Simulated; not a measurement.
# AlAs wire along [100], 14 atoms a period, H-terminated: bands under strain

Wanted: the relaxed geometry and the bands of the AlAs wire along [100], 14 atoms a period, H-terminated.

Calculated with an electronic-structure code; DFT PBE, plane waves, PAW; relaxation of a wire's period, in the first sound run; inputs show where later runs differ.

**1. Starting point**

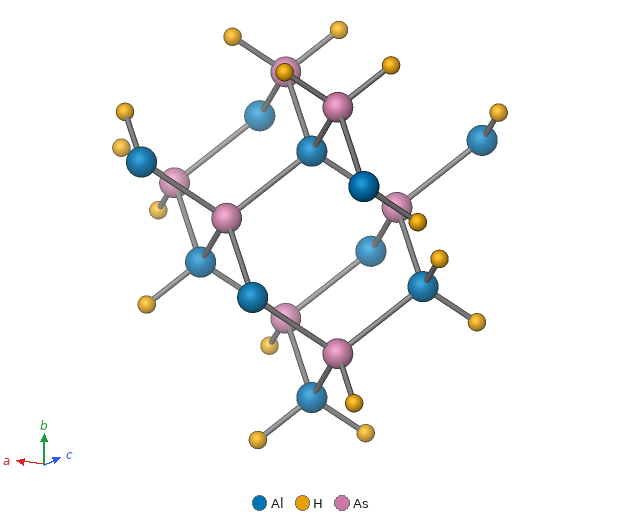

The starting structure, seen at a slant to the c axis (aluminium blue, hydrogen orange, arsenic pink). Some periodic images of atoms are drawn too.

The cell holds 30 atoms: 7 Al, 16 H and 7 As. Its edges and angles: a = 15.764 Å, b = 15.764 Å, c = 5.730 Å, α = 90.0°, β = 90.0°, γ = 90.0°. Vacuum lies along a and b. The structure's axis is c.

**2. The relaxed wire**

Band widths follow the bond lengths, so the wire is relaxed first. The atoms and the third cell vector are free; the box across stays fixed as vacuum. A Fermi-Dirac smearing is set since the result may be a metal. The pressure printed is a third of the stress's trace over the whole box, vacuum included; only the stress along the axis is relaxed.

input.yaml reads:

```yaml
crystal:
  lattice:
    - [15.764, 0.0, 0.0]
    - [0.0, 15.764, 0.0]
    - [0.0, 0.0, 5.73]
  atoms:
    - { symbol: Al, position: [0.273181929, 0.636668353, 0.0] }
    - { symbol: Al, position: [0.454925141, 0.454925141, 0.0] }
    - { symbol: Al, position: [0.636668353, 0.636668353, 0.0] }
    - { symbol: H, position: [0.307285397, 0.307285397, 0.093823226] }
    - { symbol: H, position: [0.420821672, 0.784308097, 0.093823226] }
    - { symbol: H, position: [0.215681299, 0.579167724, 0.158191959] }
    - { symbol: H, position: [0.694168983, 0.694168983, 0.158191959] }
    - { symbol: As, position: [0.364053535, 0.364053535, 0.25] }
    - { symbol: As, position: [0.364053535, 0.72753996, 0.25] }
    - { symbol: As, position: [0.545796747, 0.545796747, 0.25] }
    - { symbol: H, position: [0.215681299, 0.51242577, 0.341808041] }
    - { symbol: H, position: [0.51242577, 0.215681299, 0.341808041] }
    - { symbol: H, position: [0.694168983, 0.397424512, 0.341808041] }
    - { symbol: H, position: [0.307285397, 0.784308097, 0.406176774] }
    - { symbol: Al, position: [0.273181929, 0.454925141, 0.5] }
    - { symbol: Al, position: [0.454925141, 0.273181929, 0.5] }
    - { symbol: Al, position: [0.454925141, 0.636668353, 0.5] }
    - { symbol: Al, position: [0.636668353, 0.454925141, 0.5] }
    - { symbol: H, position: [0.602564885, 0.784308097, 0.593823226] }
    - { symbol: H, position: [0.784308097, 0.602564885, 0.593823226] }
    - { symbol: H, position: [0.215681299, 0.397424512, 0.658191959] }
    - { symbol: H, position: [0.397424512, 0.215681299, 0.658191959] }
    - { symbol: As, position: [0.364053535, 0.545796747, 0.75] }
    - { symbol: As, position: [0.545796747, 0.364053535, 0.75] }
    - { symbol: As, position: [0.545796747, 0.72753996, 0.75] }
    - { symbol: As, position: [0.72753996, 0.545796747, 0.75] }
    - { symbol: H, position: [0.215681299, 0.694168983, 0.841808041] }
    - { symbol: H, position: [0.48902861, 0.784308097, 0.906176774] }
    - { symbol: H, position: [0.602564885, 0.307285397, 0.906176774] }
    - { symbol: H, position: [0.784308097, 0.48902861, 0.906176774] }
kpoints:
  mp_grid: { grid: [1, 1, 14] }
scf:
  occupations: { method: fermi_dirac, width: 0.05 }
hamiltonian:
  xc: pbe
relax:
  cell: { fix: [a, b, alpha, beta, gamma] }
  max_steps: 45
  f_tol: 0.03
```

Launch:

```
$ dft run input.yaml --threads 4 --pin off --max-ram 16384MiB --backend cpu --events-out ev --progress --plain --runs-dir out
```

Numbers of over 12 decimals in the logs are rounded to 6 here.

The log of the run:

```text
Engine: dft, aarch64-unknown-linux-gnu
Pseudopotentials: kind: paw
Pseudopotential: Al, paw, valence charge 3, recommended cutoff 420 eV (normal), Al.paw
Pseudopotential: H, paw, valence charge 1, recommended cutoff 420 eV (normal), H.paw
Pseudopotential: As, paw, valence charge 15, recommended cutoff 420 eV (normal), As.paw
Functional definition: PBE
  parameter kappa = 0.804
  parameter beta = 0.066725
  exchange = pbe_x(kappa = kappa, mu = beta*pi^2/3)
  correlation = pbe_c(beta = beta)
Crystal: 30 atoms, lattice volume = 1423.926 Å³
Basis set: ecut = 420 eV, 27819 PW (Γ), exchange–correlation on 216×216×80 points (8 copies of the dense FFT grid, shifted against one another)
Bands: 101, of which v1, the nominal top of the filled ones, is band 71 counted from 1 (70 counted from 0)
Symmetry: 1 space group operations
Space group: P1 (ITA 1), of the structure as read, at distance tolerance 1.1e-4 Å
k-points: 8 of 14 (time reversal used)
Non-local potential: Al, projectors of the file, l = 0: 2, l = 1: 2, l = 2: 1
Non-local potential: H, projectors of the file, l = 0: 2, l = 1: 1
Non-local potential: As, projectors of the file, l = 0: 2, l = 1: 2, l = 2: 3, l = 3: 1
PAW form: soft (Blöchl's): semilocal exchange-correlation on the pseudo side does not see the compensation charge
PAW one-centre angular grid: Al, 110 points (default); XC on 64 Gauss nodes
PAW one-centre angular grid: H, 110 points (default); XC on 64 Gauss nodes
PAW one-centre angular grid: As, 590 points (default); XC on 64 Gauss nodes
Initial density: superposition of atomic densities (neutral atoms: chi_scale 0, normalization atom), corrected by the library's trained network
Initial wavefunctions: pseudopotential atomic-orbital guess
Functional: x = pbe(κ = 0.804, μ = 0.219515), c = pbe(β = 0.066725)
SCF iter   1: F=—  HF=-38008.599944 eV  |F-HF|=—  |Δ(HF+E_count)|=         —  Δρ=3.33e-3  dr2=1.08e0  ethr=1.77e-3  ⟨swp⟩=7.0  Hψ=3766  notcnv=0  defer=54
preconditioner: auto → Resta (q_TF=auto, 1.858 Å⁻¹)  ε∞=1.8  [insulator: Δε(μ)=2.435 eV  Ē_g=9.082 eV  σ=0.050 eV  W_gap=1.00  n_scr=158 (ndim 8)  ℏωp=8.3 eV  f_vac=0.615  D(μ)=0.00/eV (n_scr^D=0)  ε∞_Penn≈1.8  vacuum switching on, ρ_ref=6.0e-3 e/Å³]
SCF iter   2: F=—  HF=-38008.300641 eV  |F-HF|=—  |Δ(HF+E_count)|=   2.99e-1  Δρ=1.82e-3  dr2=1.21e-1  ethr=7.63e-4  ⟨swp⟩=3.0  Hψ=1082  notcnv=0  defer=187
SCF iter   3: F=—  HF=-38008.283988 eV  |F-HF|=—  |Δ(HF+E_count)|=   1.67e-2  Δρ=7.61e-4  dr2=1.42e-2  ethr=8.51e-5  ⟨swp⟩=3.2  Hψ=1159  notcnv=0  defer=179
SCF iter   4: F=—  HF=-38008.286612 eV  |F-HF|=—  |Δ(HF+E_count)|=   2.62e-3  Δρ=3.12e-4  dr2=2.08e-3  ethr=1.00e-5  ⟨swp⟩=2.0  Hψ=821  notcnv=0  defer=179
SCF iter   5: F=—  HF=-38008.287462 eV  |F-HF|=—  |Δ(HF+E_count)|=   8.50e-4  Δρ=7.57e-5  dr2=1.42e-4  ethr=1.47e-6  ⟨swp⟩=2.0  Hψ=997  notcnv=0  defer=179
SCF iter   6: F=—  HF=-38008.287493 eV  |F-HF|=—  |Δ(HF+E_count)|=   3.07e-5  Δρ=2.37e-5  dr2=1.25e-5  ethr=1.00e-7  ⟨swp⟩=2.0  Hψ=1077  notcnv=0  defer=179
SCF iter   7: F=—  HF=-38008.287788 eV  |F-HF|=—  |Δ(HF+E_count)|=   2.95e-4  Δρ=8.89e-6  dr2=1.46e-6  ethr=8.81e-9  ⟨swp⟩=2.0  Hψ=1018  notcnv=0  defer=179
SCF iter   8: F=—  HF=-38008.287789 eV  |F-HF|=—  |Δ(HF+E_count)|=   1.33e-6  Δρ=2.83e-6  dr2=1.94e-7  ethr=1.03e-9  ⟨swp⟩=2.0  Hψ=1077  notcnv=0  defer=179
SCF iter   9: F=-38008.287789 eV  HF=-38008.287789 eV  |F-HF|=1.03e-8  |Δ(HF+E_count)|=   1.62e-7  Δρ=7.11e-7  dr2=1.16e-8  ethr=7.04e-11  ⟨swp⟩=4.0  Hψ=2246  notcnv=0
SCF 1 converged in 9 iterations: F = -38008.287789 eV  dr2 = 1.16e-8
  greatest PAW one-centre occupation: 0.999 electrons in one spin orbital (limit 2), on the As atom at site 8 (counted from 0), in its partial waves of l = 2
relax step   1: F+E_penalty+E_count = -38008.28778916 eV  Δ(F+E_penalty+E_count) = +0.000e0 eV  max|allowed force component| = 7.829e-1 eV/Å  Δτ_max = 0.0000 Å  P = +0.280 GPa  Ω = 1423.926 Å³  fix = [a, b, alpha, beta, gamma]  reactions: a +0.173, b +0.254 GPa; alpha -0.054, beta -0.122, gamma -0.001 GPa/rad  (9 SCF iters, dr2 threshold 1.00e-7 eV, accepted)
Crystal: 30 atoms, lattice volume = 1434.005 Å³
Basis set: ecut = 420 eV, 28091 PW (Γ), exchange–correlation on 216×216×80 points (8 copies of the dense FFT grid, shifted against one another)
Initial density: handed on by an earlier stage of this run
Initial wavefunctions: those handed on with the density
iter 1 solved again at ethr=4.03e-4 eV; its pass at ethr=3.10e-3 eV (dr2=5.73e-1 eV) is discarded
SCF iter   1: F=—  HF=-38009.561290 eV  |F-HF|=—  |Δ(HF+E_count)|=         —  Δρ=6.47e-3  dr2=5.74e-1  ethr=4.03e-4  ⟨swp⟩=4.6  Hψ=3984  notcnv=0
preconditioner: auto → Resta (q_TF=auto, 1.856 Å⁻¹)  ε∞=1.8  [insulator: Δε(μ)=2.084 eV  Ē_g=9.065 eV  σ=0.050 eV  W_gap=1.00  n_scr=158 (ndim 8)  ℏωp=8.3 eV  f_vac=0.615  D(μ)=0.00/eV (n_scr^D=0)  ε∞_Penn≈1.8  vacuum switching on, ρ_ref=6.0e-3 e/Å³]
SCF iter   2: F=—  HF=-38009.429055 eV  |F-HF|=—  |Δ(HF+E_count)|=   1.32e-1  Δρ=3.05e-3  dr2=1.02e-1  ethr=4.03e-4  ⟨swp⟩=4.6  Hψ=1369  notcnv=0
SCF iter   3: F=—  HF=-38009.416116 eV  |F-HF|=—  |Δ(HF+E_count)|=   1.29e-2  Δρ=6.45e-4  dr2=1.62e-2  ethr=7.17e-5  ⟨swp⟩=2.0  Hψ=1220  notcnv=0  defer=183
SCF iter   4: F=—  HF=-38009.413376 eV  |F-HF|=—  |Δ(HF+E_count)|=   2.74e-3  Δρ=2.00e-4  dr2=9.25e-4  ethr=1.14e-5  ⟨swp⟩=2.0  Hψ=852  notcnv=0  defer=183
SCF iter   5: F=—  HF=-38009.413700 eV  |F-HF|=—  |Δ(HF+E_count)|=   3.24e-4  Δρ=6.43e-5  dr2=5.81e-5  ethr=6.51e-7  ⟨swp⟩=2.0  Hψ=1072  notcnv=0  defer=183
SCF iter   6: F=—  HF=-38009.413734 eV  |F-HF|=—  |Δ(HF+E_count)|=   3.43e-5  Δρ=1.67e-5  dr2=6.85e-6  ethr=4.09e-8  ⟨swp⟩=2.0  Hψ=1193  notcnv=0  defer=183
SCF iter   7: F=-38009.413735 eV  HF=-38009.413734 eV  |F-HF|=5.62e-7  |Δ(HF+E_count)|=   1.31e-7  Δρ=5.73e-6  dr2=5.29e-7  ethr=2.11e-9  ⟨swp⟩=4.0  Hψ=2541  notcnv=0
SCF 2 converged in 7 iterations: F = -38009.413735 eV  dr2 = 5.29e-7
relax step   2: F+E_penalty+E_count = -38009.41373470 eV  Δ(F+E_penalty+E_count) = -1.126e0 eV  max|allowed force component| = 4.148e-1 eV/Å  Δτ_max = 0.1948 Å  P = +0.124 GPa  Ω = 1434.005 Å³  energy of the carried Pulay correction = -1.769e-3 eV  fix = [a, b, alpha, beta, gamma]  reactions: a +0.083, b +0.054 GPa; alpha +0.031, beta -0.058, gamma -0.006 GPa/rad  (7 SCF iters, dr2 threshold 3.00e-6 eV, accepted)
Crystal: 30 atoms, lattice volume = 1443.652 Å³
Basis set: ecut = 420 eV, 28211 PW (Γ), exchange–correlation on 216×216×80 points (8 copies of the dense FFT grid, shifted against one another)
[...]
relax step  12: F+E_penalty+E_count = -38010.01194495 eV  Δ(F+E_penalty+E_count) = -5.415e-4 eV  max|allowed force component| = 1.579e-2 eV/Å  Δτ_max = 0.0494 Å  P = -0.008 GPa  Ω = 1465.097 Å³  energy of the carried Pulay correction = -7.149e-3 eV  fix = [a, b, alpha, beta, gamma]  reactions: a -0.011, b -0.013 GPa; alpha +0.001, beta +0.003, gamma -0.006 GPa/rad  (7 SCF iters, dr2 threshold 7.19e-8 eV, accepted)
Initial wavefunctions: pseudopotential atomic-orbital guess (no wavefunctions were taken with the density)
iter 1 solved again at ethr=2.45e-7 eV; its pass at ethr=3.10e-3 eV (dr2=3.48e-4 eV) is discarded
SCF iter   1: F=—  HF=-38010.013599 eV  |F-HF|=—  |Δ(HF+E_count)|=         —  Δρ=8.14e-5  dr2=4.49e-6  ethr=2.45e-7  ⟨swp⟩=5.2  Hψ=6110  notcnv=0
preconditioner: auto → Resta (q_TF=auto, 1.849 Å⁻¹)  ε∞=1.8  [insulator: Δε(μ)=3.094 eV  Ē_g=9.094 eV  σ=0.050 eV  W_gap=1.00  n_scr=158 (ndim 8)  ℏωp=8.2 eV  f_vac=0.617  D(μ)=0.00/eV (n_scr^D=0)  ε∞_Penn≈1.8  vacuum switching on, ρ_ref=6.0e-3 e/Å³]
SCF iter   2: F=—  HF=-38010.018311 eV  |F-HF|=—  |Δ(HF+E_count)|=   4.71e-3  Δρ=4.11e-5  dr2=1.14e-6  ethr=3.17e-9  ⟨swp⟩=3.2  Hψ=1710  notcnv=0
SCF iter   3: F=—  HF=-38010.020419 eV  |F-HF|=—  |Δ(HF+E_count)|=   2.11e-3  Δρ=5.45e-6  dr2=1.44e-7  ethr=8.01e-10  ⟨swp⟩=3.6  Hψ=1479  notcnv=0
SCF iter   4: F=—  HF=-38010.020478 eV  |F-HF|=—  |Δ(HF+E_count)|=   5.89e-5  Δρ=9.50e-7  dr2=1.18e-8  ethr=1.01e-10  ⟨swp⟩=2.0  Hψ=1355  notcnv=0  defer=1
SCF iter   5: F=—  HF=-38010.020479 eV  |F-HF|=—  |Δ(HF+E_count)|=   1.56e-6  Δρ=3.04e-7  dr2=2.27e-9  ethr=8.31e-12  ⟨swp⟩=2.0  Hψ=973  notcnv=0  defer=1
SCF iter   6: F=-38010.020480 eV  HF=-38010.020480 eV  |F-HF|=1.53e-10  |Δ(HF+E_count)|=   2.41e-7  Δρ=7.61e-8  dr2=2.06e-10  ethr=1.00e-12  ⟨swp⟩=3.0  Hψ=2656  notcnv=0
SCF 13 converged in 6 iterations: F = -38010.020480 eV  dr2 = 2.06e-10
relax step  13: F+E_penalty+E_count = -38010.02047953 eV  Δ(F+E_penalty+E_count) = -8.535e-3 eV  max|allowed force component| = 1.584e-2 eV/Å  Δτ_max = 0.0000 Å  P = -0.002 GPa  Ω = 1465.097 Å³  fix = [a, b, alpha, beta, gamma]  reactions: a -0.008, b -0.010 GPa; alpha +0.001, beta +0.003, gamma -0.006 GPa/rad  stress off target by 1.21e-2 GPa on what of the cell is left free  SCF on the basis re-selected at this cell (its energy is not comparable with the rows above)  (6 SCF iters)
basis re-selected at this cell: Δ(F+E_penalty+E_count) = -8.535e-3 eV, ΔP = +0.006 GPa vs the last step (what re-selecting the basis moved, of the pressure what is left beyond the Pulay correction that the steps carried, after the strain that the cell walked since its last selection, with what the two solves' SCF thresholds leave and, on support functions, any second-order correction that the steps lacked; it is no m [...]
SCF converged after 6 iterations
Free energy (F): -38010.020480 eV
Harris-Foulkes:  -38010.020480 eV  (|F-HF|=1.53e-10)
Internal energy: -38010.020480 eV  (E = F + TS)
E sigma→0 (E₀):  -38010.020480 eV
Fermi energy:    -1.682314 eV
--- Per-component energies (eV) ---
  E_band       = -3131.212623
  E_kinetic    = 1084.214712
  E_local      = -48857.498990  (includes V_loc(G=0)·N_el)
  E_nonlocal   = -4592.274031
  E_hartree    = 24291.424504
  E_xc         = -965.395798
  E_vxc        = -927.723511  (∫ρ·V_xc dr)
  E_paw        = -16132.065117  (= ΣΔE_a)
  E_vpaw       = 1579.240031  (= ΣTr[D̂ρ^β])
  E_aug_tail   = -0.018783  (compensation charges beyond the density's cutoff)
  E_ewald      = 7161.593024
  E_smearing   = -0.000000  (= −TS)
  E_closure    = -0.000000  (closes the sum)
  Σ components = -38010.020480   (vs F -38010.020480, Δ=0.00e0)
--- Forces (eV/Å), atoms counted from 1 ---
  atom   1  Al     0.00998113    -0.01583604     0.01568438
  atom   2  Al    -0.00387484     0.00272549    -0.00392020
  atom   3  Al     0.00384080    -0.00586371    -0.00902881
  atom   4  H      0.00001505    -0.00409283    -0.00077155
  atom   5  H      0.00435667     0.00169509    -0.00071524
  atom   6  H     -0.01511653    -0.01084026     0.00821464
  atom   7  H      0.00058033     0.00217988     0.00126953
  atom   8  As     0.00526860     0.00330958     0.00592088
  atom   9  As    -0.00225021    -0.00305215    -0.00292443
  atom  10  As    -0.00400223    -0.00511113    -0.00707582
  atom  11  H      0.00993290    -0.00137858     0.00274850
  atom  12  H     -0.00528702     0.00556308     0.00330437
  atom  13  H     -0.00231627    -0.00033324    -0.00197106
  atom  14  H      0.00352953     0.00265245    -0.00269109
  atom  15  Al    -0.01043076    -0.00098528     0.00021426
  atom  16  Al    -0.00519589    -0.01057774     0.00214713
  atom  17  Al    -0.01145289     0.00239237     0.00049931
  atom  18  Al     0.00526680    -0.00114272     0.00563925
  atom  19  H      0.00370307     0.00125207    -0.00236110
  atom  20  H      0.00092926     0.00134694    -0.00086571
  atom  21  H     -0.00152561     0.00692157    -0.00694133
  atom  22  H      0.00790476     0.00528522    -0.00641576
  atom  23  As     0.00732292     0.00348187     0.00332786
  atom  24  As    -0.00063507    -0.00347722     0.00289653
  atom  25  As     0.00717104     0.00068166     0.00408750
  atom  26  As    -0.00200062     0.00494267     0.00575599
  atom  27  H     -0.00032726     0.01541638    -0.01468441
  atom  28  H     -0.00740811     0.00300263     0.00336966
  atom  29  H     -0.00096976     0.00224750    -0.00279351
  atom  30  H      0.00299405    -0.00240557    -0.00191680
  max |Σ_I F_I| component: 3.82e-6 eV/Å
--- Stress (GPa, compression-positive) ---
       -0.008274       0.005720      -0.003112
        0.005708      -0.010332      -0.000563
       -0.003108      -0.000563       0.012127
  P = ⅓ Tr σ = -0.0022 GPa (-0.022 kbar)
--- Relaxed structure (12 steps of the walk, 11 accepted, 1 SCFs on fresh bases) ---
  F+E_penalty+E_count = -38010.02047953 eV   max|allowed force component| = 1.584e-2 eV/Å   (the final SCF, on the basis selected at the relaxed cell)
  cell:  # Å, volume = 1465.0966 Å³
    - [15.764, 0, 0]
    - [0, 15.764, 0]
    - [0, 0, 5.895673]
  atoms:
    - { symbol: Al, position: [0.263792, 0.655147, -0.071254] }
    - { symbol: Al, position: [0.450331, 0.456121, 0.00732877] }
    - { symbol: Al, position: [0.636495, 0.642125, 0.039199] }
    - { symbol: H, position: [0.317237, 0.315897, 0.117917] }
    - { symbol: H, position: [0.414253, 0.781954, 0.166068] }
    - { symbol: H, position: [0.181607, 0.618352, 0.048880] }
    - { symbol: H, position: [0.694019, 0.707193, 0.177553] }
    - { symbol: As, position: [0.371200, 0.368330, 0.279619] }
    - { symbol: As, position: [0.355552, 0.713031, 0.254807] }
    - { symbol: As, position: [0.544987, 0.545196, 0.256154] }
    - { symbol: H, position: [0.203329, 0.501942, 0.384750] }
    - { symbol: H, position: [0.538069, 0.228460, 0.315153] }
    - { symbol: H, position: [0.703948, 0.399863, 0.349757] }
    - { symbol: H, position: [0.305061, 0.768320, 0.416192] }
    - { symbol: Al, position: [0.264900, 0.443053, 0.531320] }
    - { symbol: Al, position: [0.464038, 0.261894, 0.478502] }
    - { symbol: Al, position: [0.446462, 0.623647, 0.504732] }
    - { symbol: Al, position: [0.634586, 0.449786, 0.494116] }
    - { symbol: H, position: [0.606252, 0.762690, 0.587271] }
    - { symbol: H, position: [0.783218, 0.596118, 0.654818] }
    - { symbol: H, position: [0.230646, 0.373991, 0.707680] }
    - { symbol: H, position: [0.407574, 0.199059, 0.627998] }
    - { symbol: As, position: [0.358031, 0.543128, 0.762540] }
    - { symbol: As, position: [0.536436, 0.369234, 0.739056] }
    - { symbol: As, position: [0.546193, 0.713737, 0.740369] }
    - { symbol: As, position: [0.713328, 0.545761, 0.770105] }
    - { symbol: H, position: [0.260383, 0.734452, 0.759754] }
    - { symbol: H, position: [0.501692, 0.789720, 0.843932] }
    - { symbol: H, position: [0.597193, 0.319761, 0.889996] }
    - { symbol: H, position: [0.769835, 0.490117, 0.915688] }
```

The job ended after 6.2 min (4 threads of Arm Neoverse V1, shared host; peak memory 3.1 GiB; 23 min of CPU time).

(Part 1 of 4 ends here.)

[Logs are printed without paths, hosts, clocks, repeated set-up lines and the standing remarks that a program may print on its own settings, such as how far it seeks lower states.]

[Hosts, paths, dates, database ids (printed as entryN), source tags and the programs' standing remarks are cut or masked in the printed files.]
